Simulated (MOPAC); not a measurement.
Run report: C$_{2}$H$_{3}$GaO$_{2}$ (charge +1), geometry relaxation (part 1 of 3)

C$_{2}$H$_{3}$GaO$_{2}$, charge +1, multiplicity 2, computed with AM1, unrestricted, COSMO solvent chloroform (MOPAC 23.2.5).

The run did not end well. The geometry is that of the parent species in another charge or spin state. The geometry comes from this level: GFN2-xTB.

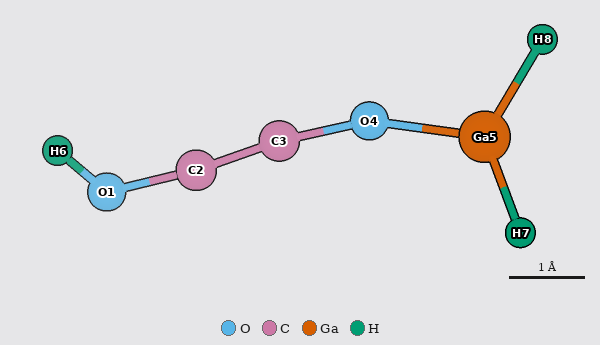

*The starting structure (ball-and-stick view, seen at a tilt; atoms are numbered from 1 in the order of the input). Sticks mark near contacts.*

Bond lengths as drawn: C–C 1.20 Å, C–O 1.31 to 1.32 Å, Ga–H 1.54 to 1.56 Å, Ga–O 1.72 Å and H–O 0.97 Å.

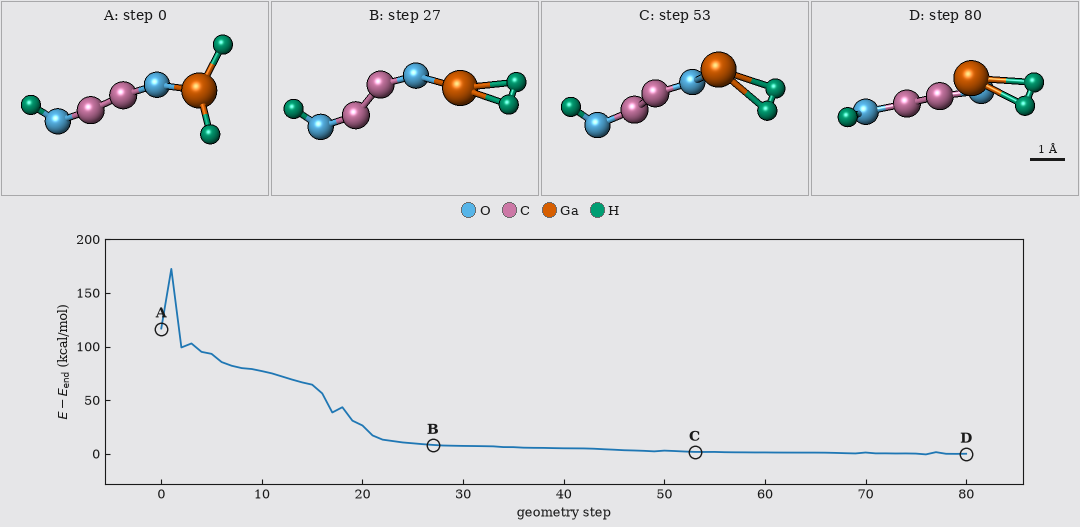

*Frames of the relaxation (ball-and-stick view, seen at a tilt) above the curves, on which the letters mark them (steps are counted from 0).*

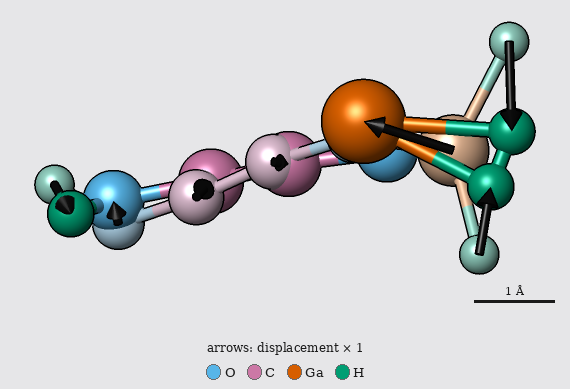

*Start (faint) and end (solid) with the displacements as black arrows, at true length (ball-and-stick view, seen at a tilt). The two geometries are laid on each other by the best rigid fit.*

The relaxation stopped without meeting its thresholds, so the last structure isn't shown to be converged. The largest moves after the best rigid fit, 1.20 Å, are those of Ga5 and H8. By element the largest moves are Ga 1.20 Å, H 1.20 Å, O 0.88 Å, C 0.50 Å. Among the contacts that change: H7–H8 2.781 → 0.746 Å, O4–Ga5 1.725 → 2.166 Å, Ga5–H8 1.538 → 1.896 Å, Ga5–H7 1.558 → 1.837 Å. New bonds form: H7–H8 (2.78 → 0.75 Å). Among the angles that change: H7–Ga5–H8 127.9° → 23.0°, C3–O4–Ga5 159.8° → 90.9°, O4–Ga5–H7 125.2° → 90.3°. Over 80 geometry steps the energy falls by 116.8 kcal/mol. Largest force component: 8.9 eV/Å at the start, 0.68 eV/Å at the end. (Atoms are counted from 1 in the order of the input.)

The input that produced these results follows, with the program's output.

Input (calc.py):
```python
from ase.calculators.mopac import MOPAC
from ase.vibrations import Vibrations
from ase.optimize import BFGS
from ase.io import read

mol = read("mol.xyz")
calc = MOPAC(label="job", method="AM1", task="1SCF GRADIENTS EPS=4.71 THREADS=1 AUX(PRECISION=6) UHF DOUBLET", charge=1)
mol.calc = calc
opt = BFGS(mol, trajectory="opt.traj")
done = opt.run(fmax=0.05, steps=80)
print("converged:", done)
energy = mol.get_potential_energy()
print(f"heat of formation: {energy:.6f} eV")
print("final positions (A):")
for atom in mol:
    print(f"{atom.symbol:2s} {atom.x:11.6f} {atom.y:11.6f} {atom.z:11.6f}")
vib = Vibrations(mol, name="vib", delta=0.01)
vib.run()
vib.summary()
```

File mol.xyz:
```
8

O      1.522150     1.369190     2.336770
C      0.851480     0.768990     1.373970
C      0.340210     0.014830     0.592590
O     -0.280500    -0.600240    -0.377510
Ga    -0.930160    -0.907970    -1.945500
H      0.933940     1.586180     3.070420
H     -0.848150     0.066120    -3.158250
H     -1.588960    -2.297090    -1.892490
```

Launch command:
```bash
export ASE_MOPAC_COMMAND="mopac PREFIX.mop > /dev/null 2>&1"
python calc.py
```

Log:
```
Step          Energy          fmax
BFGS:    0         8.877739       10.498885
BFGS:    1        11.289266       28.233912
BFGS:    2         8.110578        4.169798
BFGS:    3         8.273318       10.549139
BFGS:    4         7.933366        1.148735
BFGS:    5         7.852472        1.096226
BFGS:    6         7.520857        4.614634
BFGS:    7         7.371137        3.161374
BFGS:    8         7.276067        0.782925
BFGS:    9         7.239171        1.092138
BFGS:   10         7.155127        2.349267
BFGS:   11         7.062689        2.587557
BFGS:   12         6.937724        1.737259
BFGS:   13         6.812725        1.750757
BFGS:   14         6.698951        3.672131
BFGS:   15         6.606276        5.897060
BFGS:   16         6.253407        2.775117
BFGS:   17         5.482020        4.955566
BFGS:   18         5.694737        4.475603
BFGS:   19         5.151352        4.695456
BFGS:   20         4.955883        3.949644
BFGS:   21         4.554192        3.137635
BFGS:   22         4.383702        1.608330
BFGS:   23         4.327072        1.191977
BFGS:   24         4.270795        0.722215
BFGS:   25         4.236236        0.710767
BFGS:   26         4.200396        0.760491
BFGS:   27         4.169990        0.708977
BFGS:   28         4.146455        0.450064
BFGS:   29         4.137803        0.369557
BFGS:   30         4.130168        0.268229
BFGS:   31         4.125783        0.226839
BFGS:   32         4.119962        0.279878
BFGS:   33         4.112922        0.352440
BFGS:   34         4.082908        0.394472
BFGS:   35         4.080757        0.297429
BFGS:   36         4.059280        0.212044
BFGS:   37         4.052843        0.364603
BFGS:   38         4.050224        0.323174
BFGS:   39         4.041002        0.338525
BFGS:   40         4.034017        0.490504
BFGS:   41         4.031553        0.719895
BFGS:   42         4.028540        0.489800
BFGS:   43         4.016986        0.710911
BFGS:   44         3.995345        1.280188
BFGS:   45         3.977216        0.872396
BFGS:   46         3.955915        0.315463
BFGS:   47         3.945228        0.560423
BFGS:   48         3.931172        0.425205
BFGS:   49         3.909807        0.498173
BFGS:   50         3.940186        0.537508
BFGS:   51         3.923882        1.245106
BFGS:   52         3.903479        0.566235
BFGS:   53         3.888138        0.495365
BFGS:   54         3.885561        0.498912
BFGS:   55         3.887412        0.444351
BFGS:   56         3.876143        0.460735
BFGS:   57         3.871633        0.304426
BFGS:   58         3.869804        0.357604
BFGS:   59         3.866018        0.271229
BFGS:   60         3.866369        0.156160
BFGS:   61         3.862602        0.321393
BFGS:   62         3.861187        0.192399
BFGS:   63         3.860316        0.136251
BFGS:   64         3.859861        0.155067
BFGS:   65         3.859575        0.201463
BFGS:   66         3.856747        0.323831
BFGS:   67         3.848117        0.698669
BFGS:   68         3.835640        0.731024
BFGS:   69         3.826044        1.223036
BFGS:   70         3.863241        1.587433
BFGS:   71         3.828871        0.602201
BFGS:   72         3.829823        0.475618
BFGS:   73         3.823827        0.480914
BFGS:   74         3.826244        0.307684
BFGS:   75         3.819738        0.170637
BFGS:   76         3.787341        0.824470
BFGS:   77         3.877949        1.954088
BFGS:   78         3.811791        0.485335
BFGS:   79         3.808456        0.546388
BFGS:   80         3.813506        0.845437
converged: False
heat of formation: 3.813506 eV
final positions (A):
O     1.284124    1.314767    2.382849
C     1.231895    0.497834    1.408191
C     0.580858   -0.062922    0.424731
O     0.626392   -0.823085   -0.571757
Ga   -1.509696   -0.619285   -0.865541
H     0.459517    1.875806    2.469994
H    -1.278887   -0.727828   -2.684851
H    -1.394194   -1.455278   -2.563618
---------------------
  #    meV     cm^-1
---------------------
  0    8.8i     71.2i
  1    3.2i     26.1i
  2    2.8i     22.3i
  3    0.8i      6.7i
  4    0.4       2.9
  5    2.0      16.3
  6    2.9      23.5
  7    7.2      58.3
  8   16.8     135.8
  9   27.9     225.2
 10   32.3     260.8
 11   34.0     274.3
 12   47.9     386.3
 13   50.3     405.6
 14   61.3     494.4
 15   63.5     512.3
 16  121.3     978.0
 17  122.1     984.5
 18  139.8    1127.2
 19  158.3    1277.1
 20  225.5    1818.4
 21  267.5    2157.3
 22  382.1    3081.9
 23  450.0    3629.3
---------------------
Zero-point energy: 1.107 eV
```

Trajectory as extended XYZ (Å, eV, eV/Å), 81 frames, from step=0 to step=80:
```
8
Properties=species:S:1:pos:R:3:forces:R:3 step=0 energy=8.87774
O     1.5221    1.3692    2.3368   -0.3685  -1.3595  -2.6585
C     0.8515    0.7690    1.3740    2.8851   3.2607   4.8245
C     0.3402    0.0148    0.5926   -4.4171  -4.4989  -7.0149
O    -0.2805   -0.6002   -0.3775    4.5434   3.2285   8.8972
Ga   -0.9302   -0.9080   -1.9455   -1.0710  -0.1012  -3.1339
H     0.9339    1.5862    3.0704   -0.7842   0.2255   0.5619
H    -0.8481    0.0661   -3.1582   -0.4695  -0.5591  -0.5552
H    -1.5890   -2.2971   -1.8925   -0.3183  -0.1960  -0.9212
8
Properties=species:S:1:pos:R:3:forces:R:3 step=1 energy=11.28927
O     1.5169    1.3498    2.2988    3.3646   2.5194   5.0653
C     0.8927    0.8156    1.4429   -5.0786  -4.6187  -8.1828
C     0.2771   -0.0494    0.4924   13.0888  13.8638  20.8238
O    -0.2156   -0.5541   -0.2504  -10.0977 -10.9375 -14.2372
Ga   -0.9455   -0.9094   -1.9903   -0.5896  -0.8143  -2.8389
H     0.9227    1.5894    3.0784    0.1802   0.2303   0.4277
H    -0.8549    0.0581   -3.1662   -0.2086   0.7409  -0.9740
H    -1.5935   -2.2999   -1.9056   -0.6590  -0.9839  -0.0839
8
Properties=species:S:1:pos:R:3:forces:R:3 step=2 energy=8.11058
O     1.5320    1.3596    2.3186    1.0738   1.0510   1.8883
C     0.8731    0.7987    1.4116   -1.9273  -2.2224  -2.9553
C     0.3316    0.0086    0.5792    0.9163   1.5062   1.5613
O    -0.2561   -0.6003   -0.3041    0.6654   0.0484   1.9287
Ga   -0.9497   -0.9133   -2.0077    0.0106   0.2302  -0.4533
H     0.9225    1.5908    3.0812    0.1558   0.0022  -0.1531
H    -0.8565    0.0608   -3.1715   -0.4924  -0.3596  -0.8754
H    -1.5970   -2.3047   -1.9073   -0.4023  -0.2559  -0.9412
8
Properties=species:S:1:pos:R:3:forces:R:3 step=3 energy=8.27332
O     1.5475    1.3746    2.3453   -1.9035  -1.7610  -2.9307
C     0.8459    0.7670    1.3701    4.8704   5.5330   7.5465
C     0.3410    0.0268    0.5957   -1.8632  -2.4483  -3.0066
O    -0.2418   -0.5959   -0.2677   -0.3567  -1.0169   0.2112
Ga   -0.9498   -0.9097   -2.0154    0.2424   0.3029   0.2559
H     0.9245    1.5909    3.0790   -0.0896   0.0071  -0.1419
H    -0.8642    0.0549   -3.1849   -0.4842  -0.3110  -0.9742
H    -1.6032   -2.3085   -1.9221   -0.4155  -0.3058  -0.9602
8
Properties=species:S:1:pos:R:3:forces:R:3 step=4 energy=7.93337
O     1.5407    1.3677    2.3346   -0.0231  -0.0791  -0.1479
C     0.8671    0.7917    1.4030    0.5593   0.5079   0.8654
C     0.3387    0.0226    0.5918    0.0687   0.2939   0.1420
O    -0.2474   -0.6067   -0.2696    0.0841  -0.4940   0.8678
Ga   -0.9490   -0.9081   -2.0169    0.2085   0.2815   0.1600
H     0.9242    1.5911    3.0783   -0.0254   0.0589   0.0074
H    -0.8678    0.0529   -3.1922   -0.4815  -0.3200  -0.9497
H    -1.6065   -2.3112   -1.9290   -0.3906  -0.2490  -0.9449
8
Properties=species:S:1:pos:R:3:forces:R:3 step=5 energy=7.85247
O     1.5426    1.3681    2.3353    0.5174   0.4521   0.6749
C     0.8746    0.7983    1.4147   -0.1299  -0.2025  -0.2167
C     0.3428    0.0317    0.5992   -0.0035   0.2190   0.0945
O    -0.2455   -0.6173   -0.2504    0.1855  -0.3251   0.9322
Ga   -0.9461   -0.9030   -2.0177    0.2508   0.2881   0.3079
H     0.9238    1.5922    3.0783    0.0117   0.0893   0.0674
H    -0.8776    0.0465   -3.2113   -0.4723  -0.3234  -0.9349
H    -1.6146   -2.3165   -1.9481   -0.3597  -0.1975  -0.9253
8
Properties=species:S:1:pos:R:3:forces:R:3 step=6 energy=7.52086
O     1.5753    1.3906    2.3708    1.5695   1.5168   2.1653
C     0.9120    0.8330    1.4725   -2.0107  -2.4102  -3.3827
C     0.3604    0.0792    0.6359   -0.0366  -0.0643   0.3640
O    -0.2342   -0.6884   -0.1258    0.6524   0.6804   1.0264
Ga   -0.9224   -0.8669   -2.0118    0.1140   0.0432   0.4511
H     0.9230    1.6017    3.0811    0.0929   0.3466   0.5818
H    -0.9450    0.0021   -3.3434   -0.3626  -0.4146  -0.5234
H    -1.6692   -2.3513   -2.0793   -0.0188   0.3022  -0.6825
8
Properties=species:S:1:pos:R:3:forces:R:3 step=7 energy=7.37114
O     1.6000    1.4099    2.3974    0.6307   0.9652   1.2517
C     0.9268    0.8428    1.4907   -1.2073  -1.7470  -2.3419
C     0.3672    0.0974    0.6567   -0.1655  -0.4763   0.2577
O    -0.2247   -0.7214   -0.0550    0.6376   0.9294   0.7153
Ga   -0.9099   -0.8487   -2.0054   -0.0690  -0.1069   0.2179
H     0.9232    1.6117    3.0909    0.2682   0.3763   0.5597
H    -0.9851   -0.0269   -3.4187   -0.2641  -0.4950  -0.1569
H    -1.6976   -2.3648   -2.1567    0.1694   0.5544  -0.5035
8
Properties=species:S:1:pos:R:3:forces:R:3 step=8 energy=7.27607
O     1.6113    1.4267    2.4164   -0.4046   0.1249  -0.0763
C     0.9355    0.8397    1.4914    0.2490  -0.1917  -0.1845
C     0.3691    0.0971    0.6749    0.0032  -0.2745   0.4397
O    -0.2141   -0.7311   -0.0096   -0.0280   0.0969  -0.2580
Ga   -0.9049   -0.8407   -2.0005   -0.1658  -0.1588   0.0248
H     0.9287    1.6246    3.1064    0.3056   0.2982   0.3776
H    -1.0141   -0.0538   -3.4663   -0.1940  -0.5273   0.0747
H    -1.7114   -2.3625   -2.2128    0.2345   0.6321  -0.3980
8
Properties=species:S:1:pos:R:3:forces:R:3 step=9 energy=7.23917
O     1.6108    1.4373    2.4250   -0.5135  -0.1102  -0.4858
C     0.9457    0.8369    1.4915    0.7557   0.4409   0.6536
C     0.3697    0.0935    0.6906   -0.1192  -0.3383   0.3495
O    -0.2092   -0.7368    0.0117   -0.2118  -0.1732  -0.5755
Ga   -0.9044   -0.8382   -1.9969   -0.2191  -0.1260  -0.0737
H     0.9364    1.6359    3.1200    0.1962   0.2354   0.2851
H    -1.0333   -0.0771   -3.4916   -0.1479  -0.5328   0.1992
H    -1.7156   -2.3516   -2.2503    0.2597   0.6042  -0.3524
8
Properties=species:S:1:pos:R:3:forces:R:3 step=10 energy=7.15513
O     1.6060    1.4641    2.4406   -0.4861  -0.3986  -0.9857
C     0.9761    0.8311    1.4927    1.2494   1.1694   1.6095
C     0.3657    0.0768    0.7320   -0.2360  -0.1947   0.4842
O    -0.2001   -0.7493    0.0471   -0.4204  -0.5466  -0.9924
Ga   -0.9087   -0.8353   -1.9897   -0.2581  -0.0411  -0.2559
H     0.9565    1.6662    3.1569   -0.0291   0.0267  -0.0077
H    -1.0779   -0.1409   -3.5400   -0.0577  -0.5112   0.4127
H    -1.7176   -2.3127   -2.3396    0.2381   0.4960  -0.2647
8
Properties=species:S:1:pos:R:3:forces:R:3 step=11 energy=7.06269
O     1.5984    1.4977    2.4529   -0.3221  -0.4822  -1.1007
C     1.0192    0.8253    1.4956    1.2383   1.3429   1.8327
C     0.3535    0.0500    0.7913   -0.4225  -0.1061   0.6051
O    -0.1904   -0.7628    0.0735   -0.2671  -0.4277  -0.9215
Ga   -0.9200   -0.8344   -1.9841   -0.2329   0.1071  -0.3237
H     0.9815    1.7038    3.2029   -0.1836  -0.2721  -0.4190
H    -1.1306   -0.2289   -3.5835    0.0333  -0.4608   0.5578
H    -1.7116   -2.2508   -2.4487    0.1567   0.2989  -0.2308
8
Properties=species:S:1:pos:R:3:forces:R:3 step=12 energy=6.93772
O     1.5885    1.5409    2.4605   -0.1458  -0.3787  -0.8537
C     1.0788    0.8198    1.5018    0.6879   0.9029   1.3151
C     0.3267    0.0098    0.8809   -0.5521  -0.1461   0.3993
O    -0.1755   -0.7731    0.0905    0.2461   0.2790  -0.1564
Ga   -0.9405   -0.8331   -1.9808   -0.0712   0.3519  -0.1304
H     1.0126    1.7467    3.2544   -0.2434  -0.6139  -0.8351
H    -1.1944   -0.3516   -3.6193    0.0547  -0.4689   0.6364
H    -1.6962   -2.1594   -2.5880    0.0237   0.0737  -0.3752
8
Properties=species:S:1:pos:R:3:forces:R:3 step=13 energy=6.81273
O     1.5814    1.5907    2.4686   -0.0009  -0.2811  -0.5428
C     1.1471    0.8171    1.5155   -0.1533   0.3631   0.8585
C     0.2940   -0.0319    0.9920   -0.4465  -0.4303  -0.5066
O    -0.1523   -0.7811    0.1211    0.7513   1.2044   1.0248
Ga   -0.9612   -0.8236   -1.9760    0.0693   0.4410   0.2166
H     1.0451    1.7868    3.3012   -0.2209  -0.8173  -1.1205
H    -1.2708   -0.4990   -3.6619   -0.0178  -0.7605   0.8098
H    -1.6833   -2.0592   -2.7606    0.0188   0.2807  -0.7397
8
Properties=species:S:1:pos:R:3:forces:R:3 step=14 energy=6.69895
O     1.5748    1.6403    2.4774    0.1367  -0.3469  -0.6140
C     1.2147    0.8146    1.5295   -1.4771  -0.1557   1.2087
C     0.2623   -0.0728    1.1020    0.1877  -0.6941  -2.2811
O    -0.1291   -0.7893    0.1537    1.1395   2.2470   2.6715
Ga   -0.9814   -0.8137   -1.9708    0.2059   0.4440   0.6583
H     1.0775    1.8267    3.3477   -0.1394  -1.0160  -1.4647
H    -1.3475   -0.6459   -3.7056   -0.1772  -1.4513   1.1268
H    -1.6713   -1.9599   -2.9338    0.1239   0.9730  -1.3055
8
Properties=species:S:1:pos:R:3:forces:R:3 step=15 energy=6.60628
O     1.5673    1.6903    2.4869    0.2306  -0.6362  -1.1318
C     1.2845    0.8122    1.5409   -3.1230  -0.5276   2.3662
C     0.2279   -0.1154    1.2145    1.3960  -0.7806  -4.8940
O    -0.1046   -0.7961    0.1851    1.2789   3.2463   4.7541
Ga   -1.0016   -0.8034   -1.9654    0.3073   0.3328   1.0166
H     1.1098    1.8663    3.3940   -0.0314  -1.2619  -1.8114
H    -1.4241   -0.7927   -3.7487   -0.4014  -2.4716   1.6971
H    -1.6591   -1.8611   -3.1073    0.3430   2.0989  -1.9967
8
Properties=species:S:1:pos:R:3:forces:R:3 step=16 energy=6.25341
O     1.5728    1.6465    2.4519    0.3717   1.0387   1.4035
C     1.1968    0.8076    1.5726   -1.8125  -1.7771  -1.1217
C     0.2779   -0.0894    1.1057    0.7330   0.8494  -0.1893
O    -0.1254   -0.7648    0.1645    0.4375   0.7786   0.7539
Ga   -0.9927   -0.8133   -1.9608    0.4532   0.6313   1.3326
H     1.0889    1.8262    3.3395    0.0727  -0.8682  -1.4216
H    -1.3679   -0.7272   -3.6765   -0.3912  -2.0079   1.1230
H    -1.6505   -1.8857   -2.9969    0.1356   1.3553  -1.8805
8
Properties=species:S:1:pos:R:3:forces:R:3 step=17 energy=5.48202
O     1.5493    1.6795    2.4328    0.7949   1.9605   1.9578
C     1.2457    0.8022    1.5840   -3.2424  -3.3948  -1.5874
C     0.2435   -0.1344    1.1911    1.6828   1.2559  -1.7103
O    -0.1043   -0.7267    0.1622    0.3947   1.0078   1.7374
Ga   -1.0215   -0.8054   -1.9587    0.8566   0.8137   2.6392
H     1.1135    1.8260    3.3444    0.0583  -0.8215  -1.2142
H    -1.4157   -0.8884   -3.6148   -0.6858  -2.7001   0.7133
H    -1.6105   -1.7528   -3.1410    0.1409   1.8786  -2.5357
8
Properties=species:S:1:pos:R:3:forces:R:3 step=18 energy=5.69474
O     1.5246    1.7101    2.4124    0.8182   0.8942   2.0756
C     1.2940    0.7979    1.5924   -2.5278  -2.2744  -1.5109
C     0.2062   -0.1852    1.2824    1.3640  -0.3762  -4.2461
O    -0.0821   -0.6846    0.1532    0.2735   1.9156   3.8437
Ga   -1.0534   -0.8004   -1.9607    1.1900   0.9894   3.7942
H     1.1399    1.8278    3.3498   -0.3957  -0.2183  -1.2887
H    -1.4616   -1.0489   -3.5485    0.2656   2.8778  -2.7556
H    -1.5675   -1.6167   -3.2810   -0.9878  -3.8082   0.0878
```

Time and hardware: the MOPAC run behind this (8 atoms in its input) lasted 20 s of wall time on one thread of Arm Neoverse N1. The host was shared with other jobs, which can slow a run.
